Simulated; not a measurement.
## Single-point calculation of RbCl

RbCl (Pm-3m, 2 atoms in the cell), computed with DFT PBE, scalar-relativistic, plane waves, PAW, no spin polarisation.

The structure was made by a generator, so it may or may not be a known phase.

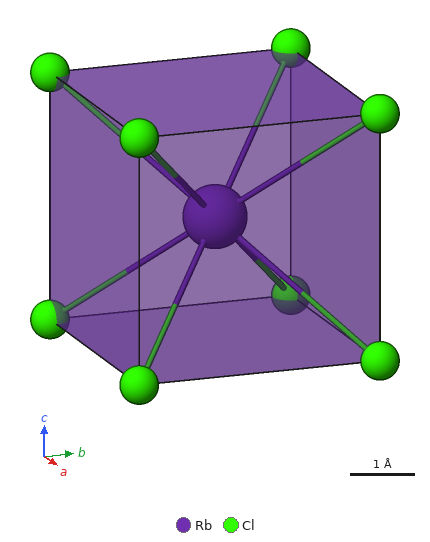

*The input geometry (polyhedral view of the cell of the calculation, seen slightly off an axis; polyhedra are completed across the faces of the cell).*

### The input
```yaml
crystal:
  lattice:
    - [4.0425615625, 0.0, 0.0]
    - [0.0, 4.0425615625, 0.0]
    - [0.0, 0.0, 4.0425615625]
  atoms:
    - { symbol: Rb, position: [0.5, 0.5, 0.5] }
    - { symbol: Cl, position: [0.0, 0.0, 0.0] }
basis:
  ecutwfc: 420
kpoints:
  mp_grid: { grid: [6, 6, 6] }
hamiltonian:
  xc: pbe
scf:
  occupations: { method: gaussian, width: 0.02 }
output:
  forces: true
  stress: true
  eigenvalues: true
```

Launched with:
```bash
dft run input.yaml --threads 1 --pin off --max-ram 2048MiB --backend cpu --events-out ev --progress --plain --runs-dir out
```

### Output
```
Engine: dft, aarch64-unknown-linux-gnu
Pseudopotentials: kind: paw
Pseudopotential: Rb, paw, valence charge 9, recommended cutoff 420 eV (normal), Rb.paw
Pseudopotential: Cl, paw, valence charge 7, recommended cutoff 420 eV (normal), Cl.paw
Functional definition: PBE
  parameter kappa = 0.804
  parameter beta = 0.06672455060314922
  exchange = pbe_x(kappa = kappa, mu = beta*pi^2/3)
  correlation = pbe_c(beta = beta)
Crystal: 2 atoms, lattice volume = 66.065 Å³
Basis set: ecut = 420 eV, 1309 PW (Γ), exchange–correlation on 60×60×60 points (8 copies of the dense FFT grid, shifted against one another)
Bands: 12, of which v1, the nominal top of the filled ones, is band 8 counted from 1 (7 counted from 0)
Symmetry: 48 space group operations
Space group: Pm-3m (ITA 221), of the structure as read, at distance tolerance 4.0e-5 Å
k-points: 20 of 216
Non-local potential: Rb, projectors of the file, l = 0: 3, l = 1: 2, l = 2: 2
Non-local potential: Cl, projectors of the file, l = 0: 2, l = 1: 2, l = 2: 2
PAW form: soft (Blöchl's): semilocal exchange-correlation on the pseudo side does not see the compensation charge
PAW one-centre angular grid: Rb, 110 points (default); XC on 64 Gauss nodes
PAW one-centre angular grid: Cl, 110 points (default); XC on 64 Gauss nodes
Initial density: superposition of atomic densities (neutral atoms: chi_scale 0, normalization atom), corrected by the library's trained network
Initial wavefunctions: pseudopotential atomic-orbital guess
Functional: x = pbe(κ = 0.804, μ = 0.2195149727645171), c = pbe(β = 0.06672455060314922)
SCF iter   1: F=—  HF=-4350.639188 eV  |F-HF|=—  |Δ(HF+E_count)|=         —  Δρ=3.76e-4  dr2=1.22e-4  ethr=1.77e-3  ⟨swp⟩=8.8  Hψ=1755  notcnv=0
preconditioner: auto → none  [insulator: Δε(μ)=4.627 eV  Ē_g=13.757 eV  σ=0.020 eV  W_gap=1.00  n_scr=6 (ndim 8)  ℏωp=17.1 eV  f_vac=0.000  D(μ)=0.00/eV (n_scr^D=0)  ε∞_Penn≈2.5]
SCF iter   2: F=—  HF=-4350.639560 eV  |F-HF|=—  |Δ(HF+E_count)|=   3.72e-4  Δρ=1.36e-4  dr2=7.59e-6  ethr=7.63e-7  ⟨swp⟩=3.4  Hψ=762  notcnv=0
SCF iter   3: F=—  HF=-4350.639594 eV  |F-HF|=—  |Δ(HF+E_count)|=   3.32e-5  Δρ=6.79e-5  dr2=2.07e-6  ethr=4.74e-8  ⟨swp⟩=2.0  Hψ=368  notcnv=0
SCF iter   4: F=—  HF=-4350.639606 eV  |F-HF|=—  |Δ(HF+E_count)|=   1.25e-5  Δρ=2.81e-5  dr2=3.73e-7  ethr=1.29e-8  ⟨swp⟩=2.0  Hψ=374  notcnv=0
iter 5 did not close the SCF: its close was put off for the readings that it lacked (scf_convergence_deferred on its scf_iter line)
SCF iter   5: F=-4350.639609 eV  HF=-4350.639608 eV  |F-HF|=9.48e-8  |Δ(HF+E_count)|=   2.36e-6  Δρ=6.72e-6  dr2=2.06e-8  ethr=2.33e-9  ⟨swp⟩=2.0  Hψ=380  notcnv=0
SCF iter   6: F=-4350.639609 eV  HF=-4350.639609 eV  |F-HF|=1.11e-9  |Δ(HF+E_count)|=   1.05e-7  Δρ=1.97e-6  dr2=1.27e-9  ethr=1.29e-10  ⟨swp⟩=2.2  Hψ=865  notcnv=0
SCF 1 converged in 6 iterations: F = -4350.639609 eV  dr2 = 1.27e-9
  greatest PAW one-centre occupation: 0.973 electrons in one spin orbital (limit 2), on the Rb atom at site 0 (counted from 0), in its partial waves of l = 0
SCF converged after 6 iterations
Free energy (F): -4350.639609 eV
Harris-Foulkes:  -4350.639609 eV  (|F-HF|=1.11e-9)
Internal energy: -4350.639609 eV  (E = F + TS)
E sigma→0 (E₀):  -4350.639609 eV
Fermi energy:    4.319035 eV
--- Per-component energies (eV) ---
  E_band       = -97.668095
  E_kinetic    = 354.044574
  E_local      = -747.448399  (includes V_loc(G=0)·N_el)
  E_nonlocal   = 201.421300
  E_hartree    = 194.093511
  E_xc         = -238.588138
  E_vxc        = -260.041631  (∫ρ·V_xc dr)
  E_paw        = -3277.281422  (= ΣΔE_a)
  E_vpaw       = -33.831406  (= ΣTr[D̂ρ^β])
  E_aug_tail   = 0.000089  (compensation charges beyond the density's cutoff)
  E_ewald      = -836.881123
  E_smearing   = -0.000000  (= −TS)
  E_closure    = -0.000000  (closes the sum)
  Σ components = -4350.639609   (vs F -4350.639609, Δ=0.00e0)
--- Forces (eV/Å), atoms counted from 1 ---
  atom   1  Rb    -0.00000000     0.00000000     0.00000000
  atom   2  Cl     0.00000000     0.00000000     0.00000000
  max |Σ_I F_I| component: 1.25e-30 eV/Å
--- Stress (GPa, compression-positive) ---
       -0.465637       0.000000       0.000000
        0.000000      -0.465637       0.000000
        0.000000      -0.000000      -0.465637
  P = ⅓ Tr σ = -0.4656 GPa (-4.656 kbar)
--- Band table (eV; the first three rows and the last of 20) ---
  k-point 0: bands = ["-22.7029", "-10.2763", "-6.6414", "-6.6414", "-6.6414", "1.9057", "1.9057", "1.9057", "6.6345", "8.2838", "8.2838", "12.6847"]
  k-point 1: bands = ["-22.6966", "-10.2772", "-6.6933", "-6.6287", "-6.6287", "1.5296", "1.8885", "1.8885", "7.2327", "8.4892", "8.8010", "12.5201"]
  k-point 2: bands = ["-22.6840", "-10.2813", "-6.7875", "-6.6031", "-6.6031", "0.9205", "1.8527", "1.8527", "8.5503", "9.0457", "9.8022", "12.3387"]
  k-point 19: bands = ["-22.6321", "-10.0279", "-6.9015", "-6.9015", "-6.9015", "0.9564", "0.9564", "0.9564", "11.3031", "11.3031", "11.3031", "11.3587"]
```

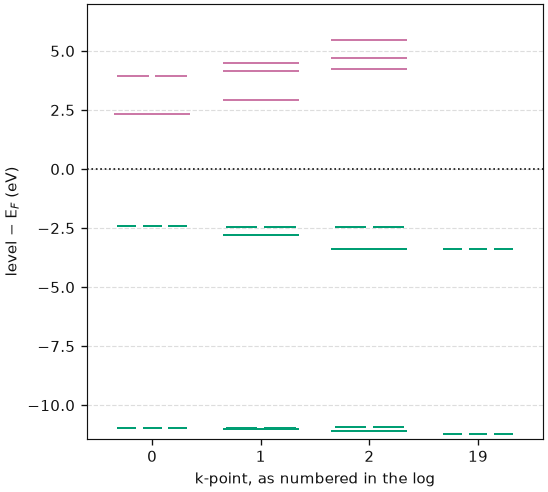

*Kohn–Sham levels near the Fermi level (dotted) at the few k-points that the log prints; levels within 0.02 eV of each other stand side by side.*

Among these points the highest filled and lowest empty levels are 4.73 eV apart; the gap on the full mesh, 4.63 eV, has an edge at a point that isn't printed.

### Key numbers

| quantity | value |
| --- | --- |
| outcome | converged |
| space group (tolerance 0.01 Å) | Pm-3m (221) |
| electrons treated | 16 |
| free energy | −4350.6396 eV |
| Fermi energy | 4.319 eV |
| gap on the k-point mesh | 4.63 eV |
| pressure | −0.47 GPa |
| largest force (length of the vector) | under 0.001 eV/Å |
| hardware | 1 thread of Arm Neoverse V2, 128 GiB of memory available, shared host |
| wall time | 1.6 s |
| peak memory | 0.28 GiB |
